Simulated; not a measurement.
**Molecular dynamics of CH10OSi2 (part 1 of 3)**

CH10OSi2, computed with RKS PBE0-D4/cc-pVDZ.

It belongs to a series of runs on one base structure; here: dynamics from the highest image of the converged band. Figures and captions count atoms from 1; the log counts them from 0 in places.

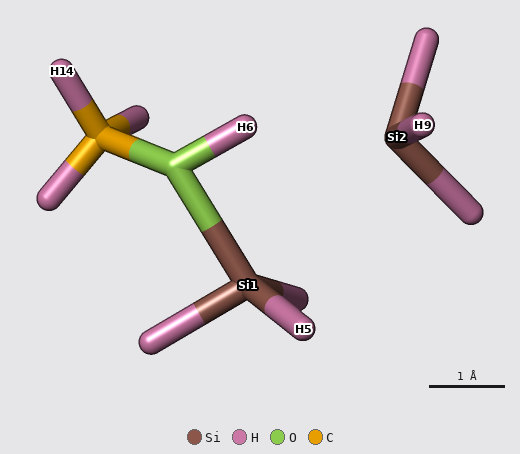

**Figure 1.** The structure as given in the input (stick view, seen at a tilt; atoms are numbered from 1 in the order of the input).

**Input**
```yaml
crystal:
  periodic: [false, false, false]
  atoms:
    - { symbol: Si, position_ang: [-1.325003, -0.269994, -0.08008] }
    - { symbol: Si, position_ang: [0.676949, -0.901173, 1.843047] }
    - { symbol: H, position_ang: [-1.069273, -1.639938, -0.614994] }
    - { symbol: H, position_ang: [-2.184829, 0.421072, -1.114997] }
    - { symbol: H, position_ang: [-2.121404, -0.202329, 1.183312] }
    - { symbol: H, position_ang: [0.650005, 0.450688, 0.283471] }
    - { symbol: O, position_ang: [0.051263, 0.965209, -0.442618] }
    - { symbol: C, position_ang: [0.588985, 1.161835, -1.764996] }
    - { symbol: H, position_ang: [0.472577, -0.158599, 3.142889] }
    - { symbol: H, position_ang: [2.149351, -1.25996, 1.811616] }
    - { symbol: H, position_ang: [-0.03212, -2.223431, 2.024405] }
    - { symbol: H, position_ang: [-0.25045, 1.355446, -2.444055] }
    - { symbol: H, position_ang: [1.140475, 0.267323, -2.090779] }
    - { symbol: H, position_ang: [1.253474, 2.033952, -1.736123] }
basis:
  gaussian: { orbitals: cc-pVDZ }
hamiltonian:
  xc: pbe0
  dispersion: d4
md:
  timestep: 0.5
  n_steps: 200
  ensemble: nve
  temperature: 100.0
  initial_velocities: maxwell_boltzmann
  seed: 2550
```

Run as:
```bash
dft run input.yaml --threads 2 --pin off --max-ram 3072MiB --backend cpu --events-out ev --progress --plain --runs-dir out
```

**Output**
```
Engine: dft, x86_64-unknown-linux-gnu
Functional definition: PBE0
  parameter a = 0.25
  parameter kappa = 0.804
  parameter beta = 0.06672455060314922
  exchange = (1 - a)*pbe_x(kappa = kappa, mu = beta*pi^2/3) + a*exact_x
  correlation = pbe_c(beta = beta)
1237 factors; integrals over basis functions are off by at most 4.6e-4 eV
mean field evaluation 1: about -18987.1034 eV, gradient 3.2e1 eV
mean field evaluation 2: about -18986.1882 eV, gradient 4.1e1 eV
mean field evaluation 4: about -18989.3896 eV, gradient 2.0e0 eV
mean field evaluation 8: about -18989.4286 eV, gradient 7.1e-2 eV
mean field evaluation 16: about -18989.4286 eV, gradient 1.1e-5 eV
mean field -18989.42863113 eV, -697.8486306970 hartree, gradient 1.1e-5 eV, S^2 0.000000; 0 other end points of the search recorded, 0 dependent functions left out
the calculation of the forces begins
reference -18989.42866607 eV, -697.8486319809 hartree; 26, 26 occupied and 88, 88 virtual orbitals, 1237 factors
md step     0: t =     0.00 fs  T =   100.0 K  F+E_penalty+E_count = -18989.67466084 eV  E_kin = 0.155112 eV  conserved = -18989.51954884 eV  (25 SCF iters)
these checks for a lower state are left out or cut short: starts, cluster_reference, orbital_swaps, neighbouring_geometries, increment
1237 factors; integrals over basis functions are off by at most 4.6e-4 eV
mean field -18989.42583174 eV, -697.8485278213 hartree, gradient 2.1e-5 eV, S^2 0.000000; 0 other end points of the search recorded, 0 dependent functions left out
the calculation of the forces begins
reference -18989.42586665 eV, -697.8485291042 hartree; 26, 26 occupied and 88, 88 virtual orbitals, 1237 factors
md step     1: t =     0.50 fs  T =    98.3 K  F+E_penalty+E_count = -18989.67194095 eV  E_kin = 0.152415 eV  conserved = -18989.51952604 eV  (22 SCF iters)
[... from here on the SCF iterations and repeated set-up lines of each step are left out, up to the last step ...]
md step     2: t =     1.00 fs  T =    93.3 K  F+E_penalty+E_count = -18989.66425755 eV  E_kin = 0.144796 eV  conserved = -18989.51946200 eV  (22 SCF iters)
md step     3: t =     1.50 fs  T =    85.9 K  F+E_penalty+E_count = -18989.65261946 eV  E_kin = 0.133252 eV  conserved = -18989.51936752 eV  (22 SCF iters)
md step     4: t =     2.00 fs  T =    76.9 K  F+E_penalty+E_count = -18989.63851887 eV  E_kin = 0.119261 eV  conserved = -18989.51925808 eV  (23 SCF iters)
md step     5: t =     2.50 fs  T =    67.4 K  F+E_penalty+E_count = -18989.62368862 eV  E_kin = 0.104538 eV  conserved = -18989.51915058 eV  (22 SCF iters)
md step     6: t =     3.00 fs  T =    58.5 K  F+E_penalty+E_count = -18989.60983038 eV  E_kin = 0.090769 eV  conserved = -18989.51906150 eV  (23 SCF iters)
md step     7: t =     3.50 fs  T =    51.2 K  F+E_penalty+E_count = -18989.59835602 eV  E_kin = 0.079353 eV  conserved = -18989.51900338 eV  (23 SCF iters)
md step     8: t =     4.00 fs  T =    45.9 K  F+E_penalty+E_count = -18989.59018728 eV  E_kin = 0.071204 eV  conserved = -18989.51898346 eV  (23 SCF iters)
md step     9: t =     4.50 fs  T =    43.0 K  F+E_penalty+E_count = -18989.58564200 eV  E_kin = 0.066639 eV  conserved = -18989.51900254 eV  (22 SCF iters)
md step    10: t =     5.00 fs  T =    42.1 K  F+E_penalty+E_count = -18989.58442222 eV  E_kin = 0.065367 eV  conserved = -18989.51905522 eV  (23 SCF iters)
md step    11: t =     5.50 fs  T =    42.9 K  F+E_penalty+E_count = -18989.58570011 eV  E_kin = 0.066569 eV  conserved = -18989.51913095 eV  (23 SCF iters)
md step    12: t =     6.00 fs  T =    44.5 K  F+E_penalty+E_count = -18989.58828507 eV  E_kin = 0.069069 eV  conserved = -18989.51921626 eV  (24 SCF iters)
md step    13: t =     6.50 fs  T =    46.1 K  F+E_penalty+E_count = -18989.59084502 eV  E_kin = 0.071549 eV  conserved = -18989.51929560 eV  (23 SCF iters)
md step    14: t =     7.00 fs  T =    46.9 K  F+E_penalty+E_count = -18989.59215641 eV  E_kin = 0.072803 eV  conserved = -18989.51935315 eV  (23 SCF iters)
md step    15: t =     7.50 fs  T =    46.4 K  F+E_penalty+E_count = -18989.59135134 eV  E_kin = 0.071976 eV  conserved = -18989.51937570 eV  (23 SCF iters)
md step    16: t =     8.00 fs  T =    44.3 K  F+E_penalty+E_count = -18989.58812154 eV  E_kin = 0.068766 eV  conserved = -18989.51935559 eV  (23 SCF iters)
md step    17: t =     8.50 fs  T =    41.0 K  F+E_penalty+E_count = -18989.58283131 eV  E_kin = 0.063537 eV  conserved = -18989.51929400 eV  (23 SCF iters)
md step    18: t =     9.00 fs  T =    36.9 K  F+E_penalty+E_count = -18989.57648968 eV  E_kin = 0.057287 eV  conserved = -18989.51920296 eV  (23 SCF iters)
md step    19: t =     9.50 fs  T =    33.2 K  F+E_penalty+E_count = -18989.57055579 eV  E_kin = 0.051452 eV  conserved = -18989.51910399 eV  (23 SCF iters)
md step    20: t =    10.00 fs  T =    30.7 K  F+E_penalty+E_count = -18989.56660219 eV  E_kin = 0.047580 eV  conserved = -18989.51902189 eV  (23 SCF iters)
md step    21: t =    10.50 fs  T =    30.3 K  F+E_penalty+E_count = -18989.56592622 eV  E_kin = 0.046949 eV  conserved = -18989.51897755 eV  (26 SCF iters)
md step    22: t =    11.00 fs  T =    32.4 K  F+E_penalty+E_count = -18989.56922822 eV  E_kin = 0.050247 eV  conserved = -18989.51898087 eV  (21 SCF iters)
md step    23: t =    11.50 fs  T =    37.0 K  F+E_penalty+E_count = -18989.57645794 eV  E_kin = 0.057429 eV  conserved = -18989.51902871 eV  (21 SCF iters)
md step    24: t =    12.00 fs  T =    43.7 K  F+E_penalty+E_count = -18989.58685928 eV  E_kin = 0.067751 eV  conserved = -18989.51910811 eV  (22 SCF iters)
md step    25: t =    12.50 fs  T =    51.6 K  F+E_penalty+E_count = -18989.59916934 eV  E_kin = 0.079968 eV  conserved = -18989.51920176 eV  (23 SCF iters)
md step    26: t =    13.00 fs  T =    59.7 K  F+E_penalty+E_count = -18989.61189005 eV  E_kin = 0.092598 eV  conserved = -18989.51929253 eV  (23 SCF iters)
md step    27: t =    13.50 fs  T =    67.2 K  F+E_penalty+E_count = -18989.62355887 eV  E_kin = 0.104192 eV  conserved = -18989.51936667 eV  (23 SCF iters)
md step    28: t =    14.00 fs  T =    73.2 K  F+E_penalty+E_count = -18989.63297096 eV  E_kin = 0.113556 eV  conserved = -18989.51941504 eV  (23 SCF iters)
md step    29: t =    14.50 fs  T =    77.3 K  F+E_penalty+E_count = -18989.63933314 eV  E_kin = 0.119901 eV  conserved = -18989.51943236 eV  (22 SCF iters)
md step    30: t =    15.00 fs  T =    79.3 K  F+E_penalty+E_count = -18989.64234785 eV  E_kin = 0.122930 eV  conserved = -18989.51941809 eV  (23 SCF iters)
md step    31: t =    15.50 fs  T =    79.2 K  F+E_penalty+E_count = -18989.64222414 eV  E_kin = 0.122848 eV  conserved = -18989.51937573 eV  (22 SCF iters)
md step    32: t =    16.00 fs  T =    77.6 K  F+E_penalty+E_count = -18989.63962034 eV  E_kin = 0.120307 eV  conserved = -18989.51931287 eV  (23 SCF iters)
md step    33: t =    16.50 fs  T =    75.0 K  F+E_penalty+E_count = -18989.63552306 eV  E_kin = 0.116283 eV  conserved = -18989.51924022 eV  (24 SCF iters)
md step    34: t =    17.00 fs  T =    72.1 K  F+E_penalty+E_count = -18989.63107611 eV  E_kin = 0.111906 eV  conserved = -18989.51917056 eV  (23 SCF iters)
md step    35: t =    17.50 fs  T =    69.8 K  F+E_penalty+E_count = -18989.62738011 eV  E_kin = 0.108264 eV  conserved = -18989.51911616 eV  (23 SCF iters)
md step    36: t =    18.00 fs  T =    68.5 K  F+E_penalty+E_count = -18989.62529628 eV  E_kin = 0.106209 eV  conserved = -18989.51908718 eV  (23 SCF iters)
md step    37: t =    18.50 fs  T =    68.5 K  F+E_penalty+E_count = -18989.62528906 eV  E_kin = 0.106200 eV  conserved = -18989.51908896 eV  (23 SCF iters)
md step    38: t =    19.00 fs  T =    69.8 K  F+E_penalty+E_count = -18989.62734457 eV  E_kin = 0.108225 eV  conserved = -18989.51911997 eV  (24 SCF iters)
md step    39: t =    19.50 fs  T =    72.1 K  F+E_penalty+E_count = -18989.63099257 eV  E_kin = 0.111820 eV  conserved = -18989.51917294 eV  (23 SCF iters)
md step    40: t =    20.00 fs  T =    74.9 K  F+E_penalty+E_count = -18989.63543187 eV  E_kin = 0.116198 eV  conserved = -18989.51923397 eV  (29 SCF iters)
md step    41: t =    20.50 fs  T =    77.7 K  F+E_penalty+E_count = -18989.63974543 eV  E_kin = 0.120459 eV  conserved = -18989.51928680 eV  (30 SCF iters)
md step    42: t =    21.00 fs  T =    79.8 K  F+E_penalty+E_count = -18989.64315002 eV  E_kin = 0.123833 eV  conserved = -18989.51931712 eV  (29 SCF iters)
md step    43: t =    21.50 fs  T =    81.2 K  F+E_penalty+E_count = -18989.64520897 eV  E_kin = 0.125890 eV  conserved = -18989.51931860 eV  (25 SCF iters)
md step    44: t =    22.00 fs  T =    81.6 K  F+E_penalty+E_count = -18989.64592613 eV  E_kin = 0.126631 eV  conserved = -18989.51929515 eV  (24 SCF iters)
md step    45: t =    22.50 fs  T =    81.5 K  F+E_penalty+E_count = -18989.64567691 eV  E_kin = 0.126416 eV  conserved = -18989.51926107 eV  (24 SCF iters)
md step    46: t =    23.00 fs  T =    81.1 K  F+E_penalty+E_count = -18989.64499305 eV  E_kin = 0.125760 eV  conserved = -18989.51923333 eV  (24 SCF iters)
md step    47: t =    23.50 fs  T =    80.6 K  F+E_penalty+E_count = -18989.64430629 eV  E_kin = 0.125084 eV  conserved = -18989.51922271 eV  (24 SCF iters)
md step    48: t =    24.00 fs  T =    80.3 K  F+E_penalty+E_count = -18989.64378731 eV  E_kin = 0.124560 eV  conserved = -18989.51922771 eV  (23 SCF iters)
md step    49: t =    24.50 fs  T =    80.0 K  F+E_penalty+E_count = -18989.64337021 eV  E_kin = 0.124134 eV  conserved = -18989.51923609 eV  (23 SCF iters)
md step    50: t =    25.00 fs  T =    79.8 K  F+E_penalty+E_count = -18989.64293929 eV  E_kin = 0.123707 eV  conserved = -18989.51923255 eV  (23 SCF iters)
md step    51: t =    25.50 fs  T =    79.5 K  F+E_penalty+E_count = -18989.64255890 eV  E_kin = 0.123350 eV  conserved = -18989.51920872 eV  (23 SCF iters)
md step    52: t =    26.00 fs  T =    79.6 K  F+E_penalty+E_count = -18989.64260616 eV  E_kin = 0.123440 eV  conserved = -18989.51916652 eV  (23 SCF iters)
md step    53: t =    26.50 fs  T =    80.3 K  F+E_penalty+E_count = -18989.64374131 eV  E_kin = 0.124624 eV  conserved = -18989.51911759 eV  (24 SCF iters)
md step    54: t =    27.00 fs  T =    82.3 K  F+E_penalty+E_count = -18989.64673348 eV  E_kin = 0.127656 eV  conserved = -18989.51907720 eV  (23 SCF iters)
md step    55: t =    27.50 fs  T =    85.9 K  F+E_penalty+E_count = -18989.65222419 eV  E_kin = 0.133165 eV  conserved = -18989.51905875 eV  (23 SCF iters)
md step    56: t =    28.00 fs  T =    91.2 K  F+E_penalty+E_count = -18989.66051250 eV  E_kin = 0.141442 eV  conserved = -18989.51907072 eV  (24 SCF iters)
md step    57: t =    28.50 fs  T =    98.2 K  F+E_penalty+E_count = -18989.67141556 eV  E_kin = 0.152299 eV  conserved = -18989.51911607 eV  (23 SCF iters)
md step    58: t =    29.00 fs  T =   106.4 K  F+E_penalty+E_count = -18989.68422204 eV  E_kin = 0.165030 eV  conserved = -18989.51919165 eV  (23 SCF iters)
md step    59: t =    29.50 fs  T =   115.0 K  F+E_penalty+E_count = -18989.69774165 eV  E_kin = 0.178453 eV  conserved = -18989.51928873 eV  (29 SCF iters)
md step    60: t =    30.00 fs  T =   123.2 K  F+E_penalty+E_count = -18989.71045183 eV  E_kin = 0.191060 eV  conserved = -18989.51939182 eV  (30 SCF iters)
md step    61: t =    30.50 fs  T =   129.8 K  F+E_penalty+E_count = -18989.72075747 eV  E_kin = 0.201280 eV  conserved = -18989.51947776 eV  (29 SCF iters)
md step    62: t =    31.00 fs  T =   134.0 K  F+E_penalty+E_count = -18989.72737220 eV  E_kin = 0.207856 eV  conserved = -18989.51951582 eV  (28 SCF iters)
md step    63: t =    31.50 fs  T =   135.6 K  F+E_penalty+E_count = -18989.72978694 eV  E_kin = 0.210308 eV  conserved = -18989.51947909 eV  (28 SCF iters)
md step    64: t =    32.00 fs  T =   134.9 K  F+E_penalty+E_count = -18989.72867212 eV  E_kin = 0.209312 eV  conserved = -18989.51935968 eV  (25 SCF iters)
md step    65: t =    32.50 fs  T =   133.3 K  F+E_penalty+E_count = -18989.72596559 eV  E_kin = 0.206780 eV  conserved = -18989.51918552 eV  (29 SCF iters)
md step    66: t =    33.00 fs  T =   132.4 K  F+E_penalty+E_count = -18989.72440875 eV  E_kin = 0.205388 eV  conserved = -18989.51902103 eV  (29 SCF iters)
md step    67: t =    33.50 fs  T =   133.8 K  F+E_penalty+E_count = -18989.72655207 eV  E_kin = 0.207613 eV  conserved = -18989.51893886 eV  (23 SCF iters)
md step    68: t =    34.00 fs  T =   138.4 K  F+E_penalty+E_count = -18989.73366461 eV  E_kin = 0.214689 eV  conserved = -18989.51897517 eV  (23 SCF iters)
md step    69: t =    34.50 fs  T =   145.8 K  F+E_penalty+E_count = -18989.74519617 eV  E_kin = 0.226091 eV  conserved = -18989.51910545 eV  (23 SCF iters)
md step    70: t =    35.00 fs  T =   154.7 K  F+E_penalty+E_count = -18989.75914836 eV  E_kin = 0.239887 eV  conserved = -18989.51926123 eV  (30 SCF iters)
md step    71: t =    35.50 fs  T =   163.6 K  F+E_penalty+E_count = -18989.77310576 eV  E_kin = 0.253731 eV  conserved = -18989.51937428 eV  (30 SCF iters)
md step    72: t =    36.00 fs  T =   171.4 K  F+E_penalty+E_count = -18989.78528347 eV  E_kin = 0.265873 eV  conserved = -18989.51941069 eV  (29 SCF iters)
md step    73: t =    36.50 fs  T =   177.7 K  F+E_penalty+E_count = -18989.79507152 eV  E_kin = 0.275695 eV  conserved = -18989.51937665 eV  (29 SCF iters)
md step    74: t =    37.00 fs  T =   182.9 K  F+E_penalty+E_count = -18989.80296675 eV  E_kin = 0.283664 eV  conserved = -18989.51930289 eV  (29 SCF iters)
md step    75: t =    37.50 fs  T =   187.5 K  F+E_penalty+E_count = -18989.81010669 eV  E_kin = 0.290881 eV  conserved = -18989.51922616 eV  (24 SCF iters)
md step    76: t =    38.00 fs  T =   192.5 K  F+E_penalty+E_count = -18989.81769407 eV  E_kin = 0.298518 eV  conserved = -18989.51917595 eV  (23 SCF iters)
md step    77: t =    38.50 fs  T =   198.2 K  F+E_penalty+E_count = -18989.82652319 eV  E_kin = 0.307355 eV  conserved = -18989.51916848 eV  (23 SCF iters)
md step    78: t =    39.00 fs  T =   204.7 K  F+E_penalty+E_count = -18989.83671433 eV  E_kin = 0.317509 eV  conserved = -18989.51920484 eV  (23 SCF iters)
md step    79: t =    39.50 fs  T =   211.7 K  F+E_penalty+E_count = -18989.84769975 eV  E_kin = 0.328430 eV  conserved = -18989.51926963 eV  (29 SCF iters)
md step    80: t =    40.00 fs  T =   218.6 K  F+E_penalty+E_count = -18989.85848015 eV  E_kin = 0.339149 eV  conserved = -18989.51933136 eV  (29 SCF iters)
md step    81: t =    40.50 fs  T =   224.9 K  F+E_penalty+E_count = -18989.86812992 eV  E_kin = 0.348780 eV  conserved = -18989.51934945 eV  (28 SCF iters)
md step    82: t =    41.00 fs  T =   230.2 K  F+E_penalty+E_count = -18989.87642757 eV  E_kin = 0.357136 eV  conserved = -18989.51929153 eV  (28 SCF iters)
md step    83: t =    41.50 fs  T =   235.4 K  F+E_penalty+E_count = -18989.88433186 eV  E_kin = 0.365173 eV  conserved = -18989.51915889 eV  (27 SCF iters)
md step    84: t =    42.00 fs  T =   241.7 K  F+E_penalty+E_count = -18989.89392492 eV  E_kin = 0.374922 eV  conserved = -18989.51900301 eV  (28 SCF iters)
md step    85: t =    42.50 fs  T =   250.6 K  F+E_penalty+E_count = -18989.90760208 eV  E_kin = 0.388693 eV  conserved = -18989.51890908 eV  (22 SCF iters)
md step    86: t =    43.00 fs  T =   262.9 K  F+E_penalty+E_count = -18989.92678046 eV  E_kin = 0.407836 eV  conserved = -18989.51894433 eV  (22 SCF iters)
md step    87: t =    43.50 fs  T =   278.4 K  F+E_penalty+E_count = -18989.95090253 eV  E_kin = 0.431796 eV  conserved = -18989.51910651 eV  (22 SCF iters)
md step    88: t =    44.00 fs  T =   295.4 K  F+E_penalty+E_count = -18989.97747766 eV  E_kin = 0.458156 eV  conserved = -18989.51932148 eV  (28 SCF iters)
md step    89: t =    44.50 fs  T =   311.8 K  F+E_penalty+E_count = -18990.00319614 eV  E_kin = 0.483704 eV  conserved = -18989.51949263 eV  (28 SCF iters)
md step    90: t =    45.00 fs  T =   326.1 K  F+E_penalty+E_count = -18990.02539473 eV  E_kin = 0.505837 eV  conserved = -18989.51955800 eV  (29 SCF iters)
md step    91: t =    45.50 fs  T =   337.5 K  F+E_penalty+E_count = -18990.04302764 eV  E_kin = 0.523515 eV  conserved = -18989.51951216 eV  (28 SCF iters, 3 dispersion substeps)
md step    92: t =    46.00 fs  T =   346.5 K  F+E_penalty+E_count = -18990.05678147 eV  E_kin = 0.537389 eV  conserved = -18989.51939267 eV  (29 SCF iters, 3 dispersion substeps)
md step    93: t =    46.50 fs  T =   354.1 K  F+E_penalty+E_count = -18990.06851208 eV  E_kin = 0.549258 eV  conserved = -18989.51925390 eV  (28 SCF iters, 3 dispersion substeps)
md step    94: t =    47.00 fs  T =   361.8 K  F+E_penalty+E_count = -18990.08040027 eV  E_kin = 0.561256 eV  conserved = -18989.51914468 eV  (22 SCF iters, 3 dispersion substeps)
md step    95: t =    47.50 fs  T =   370.7 K  F+E_penalty+E_count = -18990.09417100 eV  E_kin = 0.575074 eV  conserved = -18989.51909743 eV  (22 SCF iters, 3 dispersion substeps)
md step    96: t =    48.00 fs  T =   381.3 K  F+E_penalty+E_count = -18990.11057186 eV  E_kin = 0.591449 eV  conserved = -18989.51912277 eV  (22 SCF iters, 3 dispersion substeps)
md step    97: t =    48.50 fs  T =   393.3 K  F+E_penalty+E_count = -18990.12921048 eV  E_kin = 0.610004 eV  conserved = -18989.51920609 eV  (29 SCF iters, 3 dispersion substeps)
md step    98: t =    49.00 fs  T =   405.8 K  F+E_penalty+E_count = -18990.14880003 eV  E_kin = 0.629492 eV  conserved = -18989.51930769 eV  (28 SCF iters, 3 dispersion substeps)
md step    99: t =    49.50 fs  T =   418.0 K  F+E_penalty+E_count = -18990.16779470 eV  E_kin = 0.648421 eV  conserved = -18989.51937340 eV  (28 SCF iters, 3 dispersion substeps)
md step   100: t =    50.00 fs  T =   429.3 K  F+E_penalty+E_count = -18990.18524052 eV  E_kin = 0.665884 eV  conserved = -18989.51935651 eV  (28 SCF iters, 3 dispersion substeps)
md step   101: t =    50.50 fs  T =   439.8 K  F+E_penalty+E_count = -18990.20146105 eV  E_kin = 0.682207 eV  conserved = -18989.51925375 eV  (28 SCF iters, 3 dispersion substeps)
md step   102: t =    51.00 fs  T =   450.6 K  F+E_penalty+E_count = -18990.21806597 eV  E_kin = 0.698942 eV  conserved = -18989.51912383 eV  (27 SCF iters, 3 dispersion substeps)
md step   103: t =    51.50 fs  T =   462.9 K  F+E_penalty+E_count = -18990.23703486 eV  E_kin = 0.717973 eV  conserved = -18989.51906144 eV  (27 SCF iters, 3 dispersion substeps)
md step   104: t =    52.00 fs  T =   477.2 K  F+E_penalty+E_count = -18990.25929416 eV  E_kin = 0.740164 eV  conserved = -18989.51913027 eV  (25 SCF iters, 3 dispersion substeps)
md step   105: t =    52.50 fs  T =   492.9 K  F+E_penalty+E_count = -18990.28378374 eV  E_kin = 0.764475 eV  conserved = -18989.51930827 eV  (27 SCF iters, 3 dispersion substeps)
md step   106: t =    53.00 fs  T =   508.2 K  F+E_penalty+E_count = -18990.30779696 eV  E_kin = 0.788297 eV  conserved = -18989.51950003 eV  (27 SCF iters, 3 dispersion substeps)
md step   107: t =    53.50 fs  T =   521.4 K  F+E_penalty+E_count = -18990.32840424 eV  E_kin = 0.808798 eV  conserved = -18989.51960651 eV  (27 SCF iters, 3 dispersion substeps)
md step   108: t =    54.00 fs  T =   531.5 K  F+E_penalty+E_count = -18990.34396289 eV  E_kin = 0.824379 eV  conserved = -18989.51958355 eV  (27 SCF iters, 3 dispersion substeps)
```

Time and hardware: the PBE0-D4/cc-pVDZ dynamics run behind this (14 atoms in its input) took 8.5 min of wall time on 2 threads of Intel Xeon Platinum 8559C (Emerald Rapids), with a peak memory of 0.28 GiB. The host was shared, so the time is rough. The program was a development build.
